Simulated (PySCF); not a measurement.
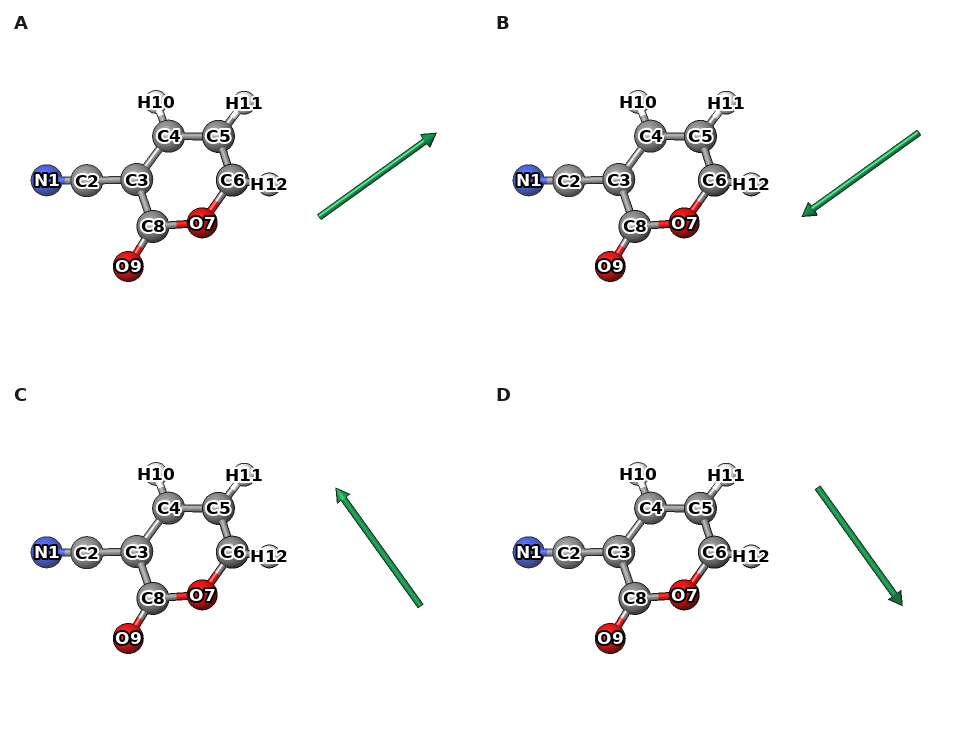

The same molecule four times, each with an arrow. The computed structure is the end point of a GFN2-xTB optimisation. No frequency run is at hand to confirm it as a minimum. Method: CAM-B3LYP/def2-SVPD, gas phase (PySCF 2.14.0).

Question: Which arrow points along the dipole moment, from the negative to the positive end?

Answer: A. The dipole moment is 7.43 D; it points from the side of N1 to the side of H11 (the outermost atoms at the two ends).

Run time: the TDDFT CAM-B3LYP/def2-SVPD run behind this (12 atoms in its input) took 36 s (wall time) on one thread (processor not recorded).
